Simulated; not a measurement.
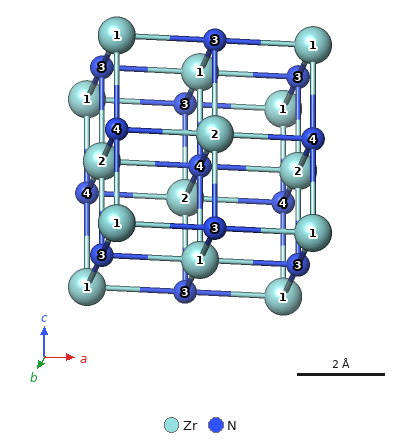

Fig. 1: The structure (ball-and-stick view of the cell 2 times as large as that of the calculation, set on its symmetry axes, seen at an oblique angle; atoms are numbered from 1 in the order of the input). Near neighbours in the crystal (not all of them lie inside the picture): Zr has 6 N at 2.30 Å; N has 6 Zr at 2.30 Å.

Run report: ZrN, single-point calculation

ZrN (4 atoms in the cell), computed with DFT, PBE, PAW with the program's default frozen-core files, scalar-relativistic, no spin polarisation.

It belongs to a series of runs on one base structure; here: bulk in the slab's orientation, PAW files. Figures and captions count atoms from 1; the log counts them from 0 in places.

The input:
```yaml
crystal:
  lattice:
    - [2.2973547577, 2.2973547577, 0.0]
    - [-2.2973547577, 2.2973547577, 0.0]
    - [0.0, 0.0, 4.5947095154]
  atoms:
    - { symbol: Zr, position: [0.0, 0.0, 0.0] }
    - { symbol: Zr, position: [0.5, 0.5, 0.5] }
    - { symbol: "N", position: [0.5, 0.5, 0.0] }
    - { symbol: "N", position: [0.0, 0.0, 0.5] }
kpoints:
  mp_grid: { grid: [10, 10, 7] }
scf:
  occupations: { method: fermi_dirac, width: 0.05 }
hamiltonian:
  xc: pbe
  pseudopotentials: { kind: paw }
output:
  forces: true
  stress: true
  eigenvalues: true
  write_density: true
  write_potential: true
  elf: true
  volumetric_format: npy
```

Machine: 2 threads of Intel Xeon (Granite Rapids), 64 GiB of memory available, shared host.

Launch command:
```bash
dft run input.yaml --threads 2 --pin off --max-ram 4096MiB --backend cpu --events-out ev --progress --plain --runs-dir out
```

Output:
```
Engine: dft, x86_64-unknown-linux-gnu
Pseudopotentials: kind: paw
Pseudopotential: Zr, paw, valence charge 12, recommended cutoff 420 eV (normal), Zr.paw
Pseudopotential: N, paw, valence charge 5, recommended cutoff 420 eV (normal), N.paw
Functional definition: PBE
  parameter kappa = 0.804
  parameter beta = 0.06672455060314922
  exchange = pbe_x(kappa = kappa, mu = beta*pi^2/3)
  correlation = pbe_c(beta = beta)
Crystal: 4 atoms, lattice volume = 48.500 Å³
Basis set: ecut = 420 eV, 927 PW (Γ), exchange–correlation on 48×48×64 points (8 copies of the dense FFT grid, shifted against one another)
Bands: 21, of which v1, the nominal top of the filled ones, is band 17 counted from 1 (16 counted from 0)
Symmetry: 32 space group operations
Space group: Fm-3m (ITA 225), of the structure as read, at distance tolerance 3.6e-5 Å
k-points: 84 of 700
Non-local potential: Zr, projectors of the file, l = 0: 3, l = 1: 2, l = 2: 2, l = 3: 2
Non-local potential: N, projectors of the file, l = 0: 2, l = 1: 2, l = 2: 1
PAW form: soft (Blöchl's): semilocal exchange-correlation on the pseudo side does not see the compensation charge
PAW one-centre angular grid: Zr, 590 points (default); XC on 64 Gauss nodes
PAW one-centre angular grid: N, 110 points (default); XC on 64 Gauss nodes
Initial density: superposition of atomic densities (neutral atoms: chi_scale 0, normalization atom), corrected by the library's trained network
Initial wavefunctions: pseudopotential atomic-orbital guess
Functional: x = pbe(κ = 0.804, μ = 0.2195149727645171), c = pbe(β = 0.06672455060314922)
SCF iter   1: F=—  HF=-9142.627667 eV  |F-HF|=—  |Δ(HF+E_count)|=         —  Δρ=1.09e-3  dr2=5.46e-4  ethr=1.77e-3  ⟨swp⟩=4.5  Hψ=7409  notcnv=0
preconditioner: auto → Kerker (q_TF=auto, 2.571 Å⁻¹)  [metal: Δε(μ)=0.012 eV  Ē_g=17.310 eV  σ=0.050 eV  W_gap=0.06  n_scr=14 (ndim 8)  ℏωp=29.2 eV  f_vac=0.000  D(μ)=1.65/eV (n_scr^D=14)]
SCF iter   2: F=—  HF=-9142.626497 eV  |F-HF|=—  |Δ(HF+E_count)|=   1.17e-3  Δρ=4.40e-4  dr2=5.20e-5  ethr=1.61e-6  ⟨swp⟩=2.2  Hψ=3833  notcnv=0
SCF iter   3: F=—  HF=-9142.626449 eV  |F-HF|=—  |Δ(HF+E_count)|=   4.84e-5  Δρ=2.03e-4  dr2=1.34e-5  ethr=1.53e-7  ⟨swp⟩=2.0  Hψ=2986  notcnv=0
SCF iter   4: F=—  HF=-9142.626456 eV  |F-HF|=—  |Δ(HF+E_count)|=   7.48e-6  Δρ=3.43e-5  dr2=3.38e-7  ethr=3.95e-8  ⟨swp⟩=2.9  Hψ=3260  notcnv=0
iter 5 did not close the SCF: its close was put off for the readings that it lacked (scf_convergence_deferred on its scf_iter line)
SCF iter   5: F=-9142.626456 eV  HF=-9142.626456 eV  |F-HF|=3.88e-8  |Δ(HF+E_count)|=   1.62e-7  Δρ=1.12e-5  dr2=6.37e-8  ethr=9.93e-10  ⟨swp⟩=2.0  Hψ=2354  notcnv=0
SCF iter   6: F=-9142.626456 eV  HF=-9142.626456 eV  |F-HF|=4.15e-10  |Δ(HF+E_count)|=   7.44e-9  Δρ=1.98e-6  dr2=1.00e-9  ethr=1.87e-10  ⟨swp⟩=5.4  Hψ=10326  notcnv=0
SCF 1 converged in 6 iterations: F = -9142.626456 eV  dr2 = 1.00e-9
  greatest PAW one-centre occupation: 0.996 electrons in one spin orbital (limit 2), on the Zr atom at site 1 (counted from 0), in its partial waves of l = 0
```

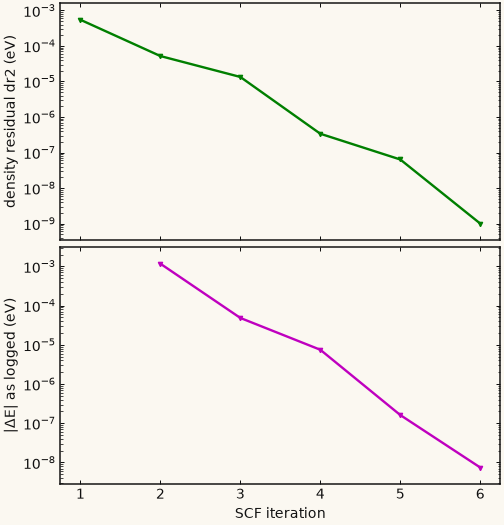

Fig. 2: Convergence of the self-consistent field: density residual dr2 and size of the energy change against the SCF iteration. The residual falls at every step.

```
SCF converged after 6 iterations
Free energy (F): -9142.626456 eV
Harris-Foulkes:  -9142.626456 eV  (|F-HF|=4.15e-10)
Internal energy: -9142.613423 eV  (E = F + TS)
E sigma→0 (E₀):  -9142.619940 eV
Entropy (-TS):   -0.013033 eV (-3.258 meV/atom)
Fermi energy:    17.617539 eV
--- Per-component energies (eV) ---
  E_band       = -55.915146
  E_kinetic    = 934.297674
  E_local      = -1253.097957  (includes V_loc(G=0)·N_el)
  E_nonlocal   = 246.309050
  E_hartree    = 377.165222
  E_xc         = -448.332147
  E_vxc        = -541.220361  (∫ρ·V_xc dr)
  E_paw        = -6160.809224  (= ΣΔE_a)
  E_vpaw       = -196.534656  (= ΣTr[D̂ρ^β])
  E_aug_tail   = 0.000236  (compensation charges beyond the density's cutoff)
  E_ewald      = -2838.146278
  E_smearing   = -0.013033  (= −TS)
  E_closure    = 0.000000  (closes the sum)
  Σ components = -9142.626456   (vs F -9142.626456, Δ=0.00e0)
--- Forces (eV/Å), atoms counted from 1 ---
  atom   1  Zr    -0.00000000     0.00000000     0.00000000
  atom   2  Zr     0.00000000    -0.00000000    -0.00000000
  atom   3  N     -0.00000000    -0.00000000     0.00000000
  atom   4  N      0.00000000    -0.00000000     0.00000000
  max |Σ_I F_I| component: 1.58e-30 eV/Å
--- Stress (GPa, compression-positive) ---
       -0.001932      -0.000000       0.000000
       -0.000000      -0.001932       0.000000
        0.000000       0.000000      -0.002128
  P = ⅓ Tr σ = -0.0020 GPa (-0.020 kbar)
--- Band table (eV; the first three rows and the last of 84) ---
  k-point 0: bands = ["-32.0379", "-31.8562", "-10.5677", "-10.0171", "-10.0171", "-9.6683", "-9.6683", "-9.6642", "1.3051", "1.8438", "12.9929", "14.1096", "14.3990", "14.3990", "14.9096", "14.9096", "14.9127", "17.1650", "17.1679", "17.1679", "19.1313"]
  k-point 1: bands = ["-32.0290", "-31.8653", "-10.5356", "-10.0001", "-10.0001", "-9.7246", "-9.6859", "-9.6859", "1.4379", "1.9240", "12.6763", "14.0772", "14.2163", "14.3523", "14.3523", "14.7141", "14.7141", "16.9314", "17.5943", "17.5943", "19.2040"]
  k-point 2: bands = ["-32.0039", "-31.8906", "-10.4397", "-9.9524", "-9.9524", "-9.8830", "-9.7349", "-9.7349", "1.7637", "2.1022", "12.0238", "12.7377", "14.2495", "14.2495", "14.4031", "14.4031", "14.5299", "16.3569", "18.5639", "18.5639", "19.4141"]
  k-point 83: bands = ["-31.8556", "-31.8556", "-10.3619", "-10.3619", "-10.2386", "-10.2386", "-10.0715", "-10.0715", "2.3976", "2.3976", "12.2475", "12.2475", "12.8172", "12.8172", "12.8642", "12.8642", "17.8439", "17.8439", "19.3036", "19.3036", "22.0570"]
```

File rho_z.tsv:
```
# z_ang	rho[e/angstrom^3]
# format = dft-planar-average/11
# lattice	2.297354758	2.297354758	0.000000000
# lattice	-2.297354758	2.297354758	0.000000000
# lattice	0.000000000	0.000000000	4.594709515
# sites	4
# site	40	0.000000000	0.000000000	0.000000000
# site	40	0.000000000	2.297354758	2.297354758
# site	7	0.000000000	2.297354758	0.000000000
# site	7	0.000000000	0.000000000	2.297354758
0.000000	1.271869e0
0.143585	1.234979e0
0.287169	1.109963e0
0.430754	8.967609e-1
0.574339	6.508356e-1
0.717923	4.415360e-1
0.861508	3.024295e-1
1.005093	2.308321e-1
1.148677	2.098904e-1
1.292262	2.308321e-1
1.435847	3.024295e-1
1.579431	4.415360e-1
1.723016	6.508356e-1
1.866601	8.967609e-1
2.010185	1.109963e0
2.153770	1.234979e0
2.297355	1.271869e0
2.440939	1.234979e0
2.584524	1.109963e0
2.728109	8.967609e-1
2.871693	6.508356e-1
3.015278	4.415360e-1
3.158863	3.024295e-1
3.302447	2.308321e-1
3.446032	2.098904e-1
3.589617	2.308321e-1
3.733201	3.024295e-1
3.876786	4.415360e-1
4.020371	6.508356e-1
4.163955	8.967609e-1
4.307540	1.109963e0
4.451125	1.234979e0
```

File v_z.tsv:
```
# z_ang	v_es[eV]	v_tot[eV]
# format = dft-planar-average/11
# xc	pbe
# density_cutoff_ev	1680
# datasets	Zr=:simpson_from_first_knot:soft	N=:simpson_from_first_knot:soft
# lattice	2.297354758	2.297354758	0.000000000
# lattice	-2.297354758	2.297354758	0.000000000
# lattice	0.000000000	0.000000000	4.594709515
# sites	4
# site	40	0.000000000	0.000000000	0.000000000
# site	40	0.000000000	2.297354758	2.297354758
# site	7	0.000000000	2.297354758	0.000000000
# site	7	0.000000000	0.000000000	2.297354758
0.000000	-5.106911e0	-2.043846e1
0.143585	-4.081149e0	-1.925849e1
0.287169	-1.222145e0	-1.584786e1
0.430754	2.835958e0	-1.090941e1
0.574339	7.194415e0	-5.344266e0
0.717923	1.086260e1	-4.161364e-1
0.861508	1.323066e1	3.084282e0
1.005093	1.448364e1	4.955738e0
1.148677	1.488596e1	5.380370e0
1.292262	1.448364e1	4.955738e0
1.435847	1.323066e1	3.084282e0
1.579431	1.086260e1	-4.161364e-1
1.723016	7.194415e0	-5.344266e0
1.866601	2.835958e0	-1.090941e1
2.010185	-1.222145e0	-1.584786e1
2.153770	-4.081149e0	-1.925849e1
2.297355	-5.106911e0	-2.043846e1
2.440939	-4.081149e0	-1.925849e1
2.584524	-1.222145e0	-1.584786e1
2.728109	2.835958e0	-1.090941e1
2.871693	7.194415e0	-5.344266e0
3.015278	1.086260e1	-4.161364e-1
3.158863	1.323066e1	3.084282e0
3.302447	1.448364e1	4.955738e0
3.446032	1.488596e1	5.380370e0
3.589617	1.448364e1	4.955738e0
3.733201	1.323066e1	3.084282e0
3.876786	1.086260e1	-4.161364e-1
4.020371	7.194415e0	-5.344266e0
4.163955	2.835958e0	-1.090941e1
4.307540	-1.222145e0	-1.584786e1
4.451125	-4.081149e0	-1.925849e1
```

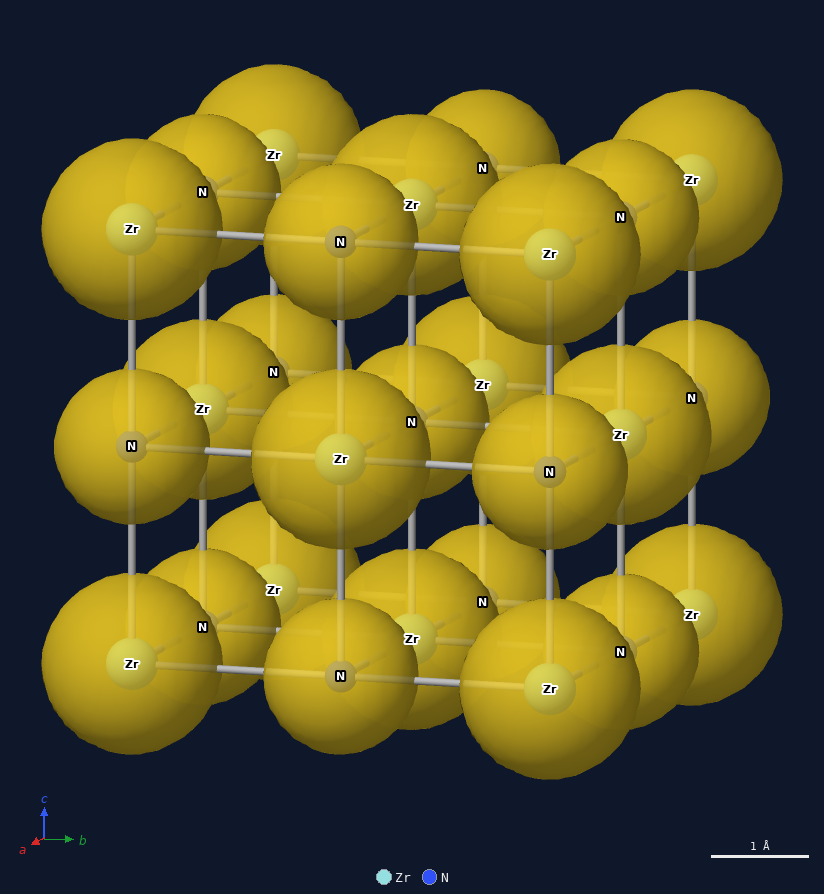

Fig. 3: Isosurface of the valence pseudo-density at 0.8 e/Å³ (yellow), seen slightly off an axis. Sticks mark near contacts. The outline is the cell set on symmetry axes. At this value the density breaks into separate islands; it holds about 65 % of the electrons treated as valence (semicore included). It is pinched off along the Zr–N (2.30 Å) contacts. On the grid the lowest density along these lines, outside the cores, is 0.44 e/Å³ (Zr–N, 2.30 Å). The fields are those of the smooth PAW valence density.

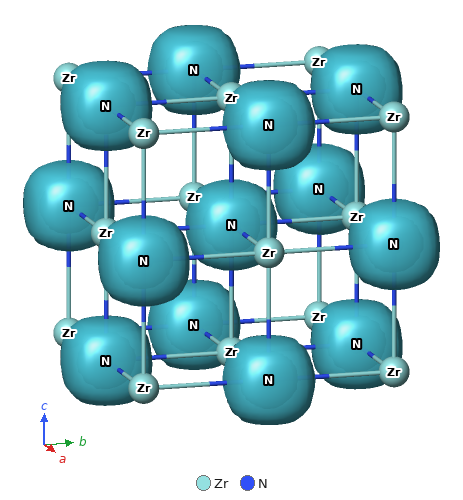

Fig. 4: Isosurface of the ELF at 0.75 (cyan), seen slightly off an axis. Only the valence region is drawn (cores and ρ < 0.01 e/Å³ removed). Sticks mark near contacts. The outline is the cell set on symmetry axes. Values along the shortest contacts: Zr–N (2.30 Å): the ELF peaks at about 0.80 in the valence shell of N, 0.7 Å from its nucleus, and drops to about 0.15 between the two atoms (a polar contact without a shared pair, in a metal).

Summary:

```tsv
quantity	value
outcome	converged
space group (tolerance 0.01 Å)	Fm-3m (225)
electrons treated	34
free energy	−9142.6265 eV
Fermi energy	17.618 eV
pressure	0.00 GPa
largest force (length of the vector)	under 0.001 eV/Å
wall time	1.5 s (CPU time 2.8 s)
peak memory	0.4 GiB
```
